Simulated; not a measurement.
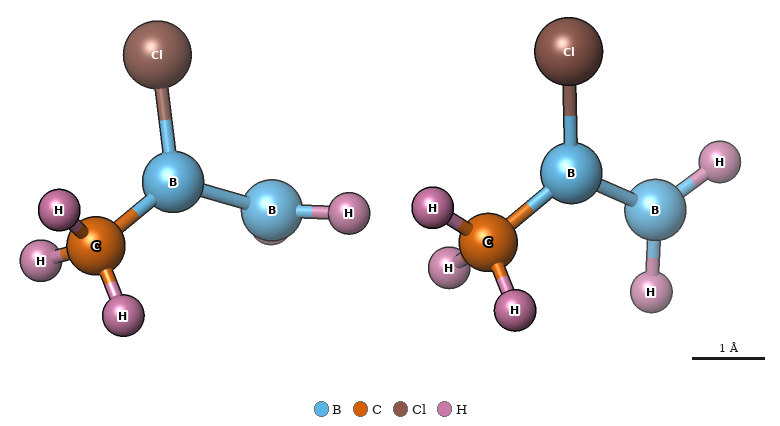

Two geometries of CH$_{5}$B$_{2}$Cl, drawn at one scale. One is the start of a relaxation, the other its converged end. The picture is a ball-and-stick view, seen at a tilt.

Method: RKS B3LYP-D4/def2-SVP. (no spin polarisation; force threshold 0.015 eV/Å; at most 40 steps)

### Which geometry has the lower energy?

The left one is the relaxed one. The run was meant to prepare an end point of a later path (torsion) calculation, from a guessed geometry; whether the relaxed structure still is that end point isn't judged here. The largest move after the best rigid fit is that of an H atom, 1.23 Å. Largest moves by element: H 1.23 Å, Cl 0.82 Å, B 0.24 Å, C 0.16 Å. Among the contacts that change: C–H 1.182 → 1.108 Å, B–B 1.614 → 1.670 Å, C–H 1.149 → 1.102 Å, B–H 1.242 → 1.210 Å. Among the angles between lasting bonds that change: B–B–C 119.2° → 131.2°, B–B–Cl 121.1° → 109.8°, B–B–H 124.6° → 121.6°. Among other motions, groups turn about B–B by about 85°, B–C by about 30°. After 17 accepted moves (19 points after the start) the energy has fallen by 64.4 kJ/mol. Largest force component: 2.7 eV/Å at the start, 0.013 eV/Å at the end. The line search rejected the trial steps at points 3, 16 of the run, counted from 0. Cost: 59 s on 1 thread of Arm Neoverse V2, on a shared host, peak memory 0.16 GiB.
